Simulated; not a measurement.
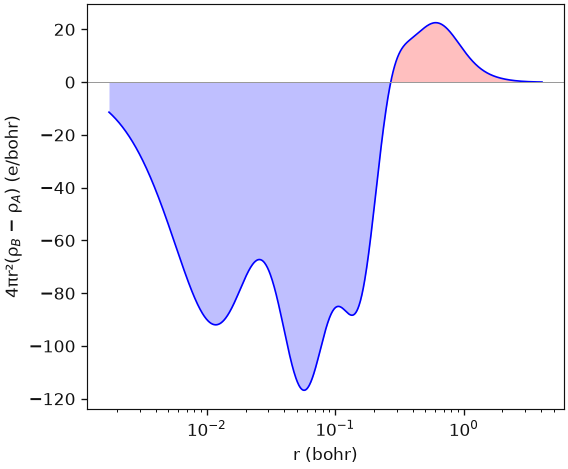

Two nuclei with the same 28 electrons, [Ar] 3d10, were computed: Cu⁺; Po⁵⁶⁺. Level of theory: non-relativistic Kohn-Sham, exchange-only B88, spin-polarised, spherical densities, point nucleus. Computed with the in-house radial solver.

The plot shows the radial density of run B less that of run A; on the logarithmic r axis, areas aren't charges.

Which run is A and which is B? Where does the charge move?

Answer. A is Po⁵⁶⁺; B is Cu⁺. B holds 18 electrons more than A where the difference is positive (most at r = 0.60 bohr) and 18 electrons fewer where it is negative (most at r = 0.057 bohr), with no net change. The larger nuclear charge draws every shell in.

Of two timed runs behind this, the shorter took 0.12 s of wall time and the longer 0.16 s, on one thread of Arm Neoverse V2. The hosts were shared, so the times are rough.
